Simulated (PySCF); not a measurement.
# C2H9BSi (SMILES CB(C)[SiH3]) at MP2/def2-TZVP

What is the vertical singlet–triplet gap of C2H9BSi at MP2/def2-TZVP? Input form: a Python script.

Program for the calculation: PySCF 2.14.0.

### 1 The structure to begin with

The species is C2H9BSi (13 atoms), meant as a singlet with charge 0. As SMILES, `CB(C)[SiH3]`. Geometry: relaxed at PBE0-D4/def2-TZVP.

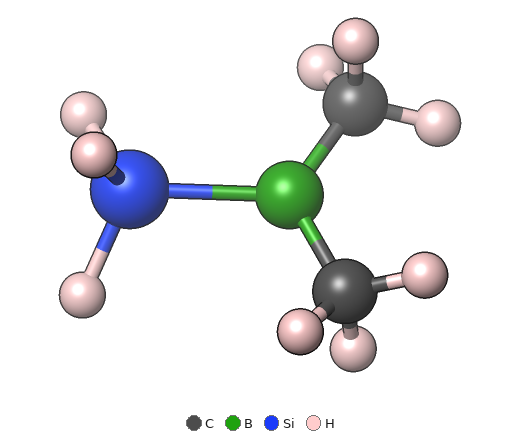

The structure, seen from a chosen angle (carbon dark grey, boron green, silicon blue, hydrogen pink).

### 2 A single-point energy at MP2/def2-TZVP

mol.xyz

```xyz
13

C     -0.035800     1.487700    -0.699500
B      0.102500     0.139100     0.073900
C      1.138500    -0.012500     1.231000
Si    -1.064600    -1.427100    -0.484900
H     -0.401900     1.413200    -1.725700
H     -0.812900     2.041300    -0.145800
H      0.860900     2.113600    -0.669500
H      0.817500    -0.659500     2.050800
H      2.001800    -0.527900     0.778300
H      1.515800     0.933400     1.629800
H     -0.475500    -2.042000    -1.713900
H     -1.181600    -2.506300     0.537400
H     -2.444300    -0.987800    -0.847000
```

input.py

```python
from pyscf import gto, mp

mol = gto.M(
    atom='mol.xyz',
    basis='def2-tzvp',
    max_memory=1860,
    spin=0,
    verbose=3,
)

mf = mol.RHF()
mf.conv_tol = 1e-10
mf.kernel()
if not mf.converged:
    mf = mf.newton().run(mf.mo_coeff, mf.mo_occ)

pt = mp.MP2(mf, frozen=8).run()
energy = pt.e_tot
print(f'total energy: {energy:.8f} hartree')
```

Launch:

```console
$ OMP_NUM_THREADS=1 python input.py
```

Log:

```text
converged SCF energy = -394.629691759354
E(RMP2) = -395.190606849888  E_corr = -0.560915090534385
E(SCS-RMP2) = -395.206671525357  E_corr = -0.576979766003476
total energy: -395.19060685 hartree
```

It took 20 s on 1 thread of Arm Neoverse V1, shared host; peak memory 1.5 GiB.

### 3 The triplet

geometry.xyz

```xyz
13

C     -0.035800     1.487700    -0.699500
B      0.102500     0.139100     0.073900
C      1.138500    -0.012500     1.231000
Si    -1.064600    -1.427100    -0.484900
H     -0.401900     1.413200    -1.725700
H     -0.812900     2.041300    -0.145800
H      0.860900     2.113600    -0.669500
H      0.817500    -0.659500     2.050800
H      2.001800    -0.527900     0.778300
H      1.515800     0.933400     1.629800
H     -0.475500    -2.042000    -1.713900
H     -1.181600    -2.506300     0.537400
H     -2.444300    -0.987800    -0.847000
```

calc.py

```python
from pyscf import gto, mp

system = gto.Mole()
system.atom = 'geometry.xyz'
system.max_memory = 1860
system.spin = 2
system.verbose = 4
system.basis = 'def2-tzvp'
system.charge = 0
system.build()

mf = system.UHF()
mf.conv_tol = 1e-10
mf.kernel()
if not mf.converged:
    mf = mf.newton().run(mf.mo_coeff, mf.mo_occ)

pt = mp.MP2(mf, frozen=8).run()
energy = pt.e_tot
print('Final energy', energy)
```

Launch:

```console
$ OMP_NUM_THREADS=1 python calc.py
```

Log:

```text
PySCF version 2.14.0

[INPUT] num. atoms = 13
[INPUT] num. electrons = 40
[INPUT] charge = 0
[INPUT] spin (= nelec alpha-beta = 2S) = 2
[INPUT] symmetry False subgroup None
[INPUT] Mole.unit = angstrom
[INPUT] Symbol           X                Y                Z      unit          X                Y                Z       unit  Magmom
[INPUT]  1 C     -0.035800000000   1.487700000000  -0.699500000000 AA   -0.067652195259   2.811345555515  -1.321863424133 Bohr   0.0
[INPUT]  2 B      0.102500000000   0.139100000000   0.073900000000 AA    0.193696927768   0.262860903927   0.139650760605 Bohr   0.0
[INPUT]  3 C      1.138500000000  -0.012500000000   1.231000000000 AA    2.151453192817  -0.023621576557   2.326252859340 Bohr   0.0
[INPUT]  4 Si    -1.064600000000  -1.427100000000  -0.484900000000 AA   -2.011802432212  -2.696828152367  -0.916328197802 Bohr   0.0
[INPUT]  5 H     -0.401900000000   1.413200000000  -1.725700000000 AA   -0.759480929463   2.670560959235  -3.261100373162 Bohr   0.0
[INPUT]  6 H     -0.812900000000   2.041300000000  -0.145800000000 AA   -1.536158366659   3.857497938075  -0.275522068962 Bohr   0.0
[INPUT]  7 H      0.860900000000   2.113600000000  -0.669500000000 AA    1.626865220638   3.994125136881  -1.265171640396 Bohr   0.0
[INPUT]  8 H      0.817500000000  -0.659500000000   2.050800000000 AA    1.544851106832  -1.246274379151   3.875450336258 Bohr   0.0
[INPUT]  9 H      2.001800000000  -0.527900000000   0.778300000000 AA    3.782853756154  -0.997586421158   1.470773842749 Bohr   0.0
[INPUT] 10 H      1.515800000000   0.933400000000   1.629800000000 AA    2.864446859616   1.763870364669   3.079875637816 Bohr   0.0
[INPUT] 11 H     -0.475500000000  -2.042000000000  -1.713900000000 AA   -0.898564772231  -3.858820746362  -3.238801604892 Bohr   0.0
[INPUT] 12 H     -1.181600000000  -2.506300000000   0.537400000000 AA   -2.232900388786  -4.736220585997   1.015538819341 Bohr   0.0
[INPUT] 13 H     -2.444300000000  -0.987800000000  -0.847000000000 AA   -4.619057566274  -1.866671465845  -1.600598027507 Bohr   0.0

nuclear repulsion = 145.883524440941
number of shells = 82
number of NR pGTOs = 273
number of NR cGTOs = 184
basis = def2-tzvp
ecp = {}

******** <class 'pyscf.scf.uhf.UHF'> ********
method = UHF
initial guess = minao
damping factor = 0
level_shift factor = 0
DIIS = <class 'pyscf.scf.diis.CDIIS'>
diis_start_cycle = 1
diis_space = 8
diis_damp = 0
SCF conv_tol = 1e-10
SCF conv_tol_grad = None
SCF max_cycles = 50
direct_scf = True
direct_scf_tol = 1e-13
number electrons alpha = 21  beta = 19
Set gradient conv threshold to 1e-05
init E= -394.754900972857
[... the frontier-level lines of each cycle are left out ...]


cycle= 1 E= -394.407365472331  delta_E= 0.348  |g|= 0.255  |ddm|= 1.89
cycle= 2 E= -394.473844160181  delta_E= -0.0665  |g|= 0.0847  |ddm|= 0.491
cycle= 3 E= -394.485483774493  delta_E= -0.0116  |g|= 0.0346  |ddm|= 0.197
cycle= 4 E= -394.487636926861  delta_E= -0.00215  |g|= 0.0167  |ddm|= 0.073
cycle= 5 E= -394.488506130273  delta_E= -0.000869  |g|= 0.00813  |ddm|= 0.0446
cycle= 6 E= -394.488717672822  delta_E= -0.000212  |g|= 0.00337  |ddm|= 0.0224
cycle= 7 E= -394.488748954354  delta_E= -3.13e-05  |g|= 0.00133  |ddm|= 0.00844
cycle= 8 E= -394.488752740768  delta_E= -3.79e-06  |g|= 0.000456  |ddm|= 0.00327
cycle= 9 E= -394.488753183377  delta_E= -4.43e-07  |g|= 0.000171  |ddm|= 0.00126
cycle= 10 E= -394.488753248147  delta_E= -6.48e-08  |g|= 8e-05  |ddm|= 0.000461
cycle= 11 E= -394.488753263125  delta_E= -1.5e-08  |g|= 3.82e-05  |ddm|= 0.000201
cycle= 12 E= -394.488753267444  delta_E= -4.32e-09  |g|= 1.59e-05  |ddm|= 0.000119
cycle= 13 E= -394.488753268292  delta_E= -8.48e-10  |g|= 7.33e-06  |ddm|= 5.09e-05
cycle= 14 E= -394.48875326845  delta_E= -1.59e-10  |g|= 4.22e-06  |ddm|= 1.75e-05
cycle= 15 E= -394.488753268525  delta_E= -7.45e-11  |g|= 2.25e-06  |ddm|= 1.36e-05
Extra cycle  E= -394.488753268533  delta_E= -8.3e-12  |g|= 1.61e-06  |ddm|= 3.4e-06
converged SCF energy = -394.488753268533  <S^2> = 2.012033  2S+1 = 3.0080113

******** <class 'pyscf.mp.ump2.UMP2'> ********
nocc = (np.int64(13), np.int64(11)), nmo = (176, 176)
frozen orbitals 8
E(UMP2) = -395.039617099979  E_corr = -0.550863831446278
E(SCS-UMP2) = -395.050165175495  E_corr = -0.561411906962152
E_corr(same-spin) = -0.114951566276979
E_corr(oppo-spin) = -0.4359122651693
Final energy -395.03961709997935
```

Wall time 84 s (1 thread of Arm Neoverse V1, shared host); peak memory 2.3 GiB.

### 4 Outcome

At MP2/def2-TZVP, 8 core orbitals frozen:

```
                                                           quantity          value
                                              singlet: total energy  -395.19061 Eh
                      singlet: dipole moment (Hartree–Fock density)         1.31 D
                       singlet: HOMO energy (Hartree–Fock orbitals)      -10.47 eV
                       singlet: LUMO energy (Hartree–Fock orbitals)        2.29 eV
                     singlet: HOMO–LUMO gap (Hartree–Fock orbitals)       12.76 eV
               singlet: correlation energy (8 core orbitals frozen)     -560.9 mEh
                                              triplet: total energy  -395.03962 Eh
                      triplet: dipole moment (Hartree–Fock density)         0.86 D
triplet: HOMO energy (Hartree–Fock orbitals) (highest over α and β)       -6.47 eV
 triplet: LUMO energy (Hartree–Fock orbitals) (lowest over α and β)       -0.99 eV
               triplet: correlation energy (8 core orbitals frozen)     -550.9 mEh
                         triplet: ⟨S²⟩ of the reference determinant          2.012
                   vertical energy of the triplet above the singlet       4.109 eV
```

What this shows: At this shape the triplet lies 4.11 eV (95 kcal/mol) above the singlet. Mulliken charges (triplet) of the mean-field density run from -0.42 on C1 to +0.31 on Si4; they depend strongly on the basis.
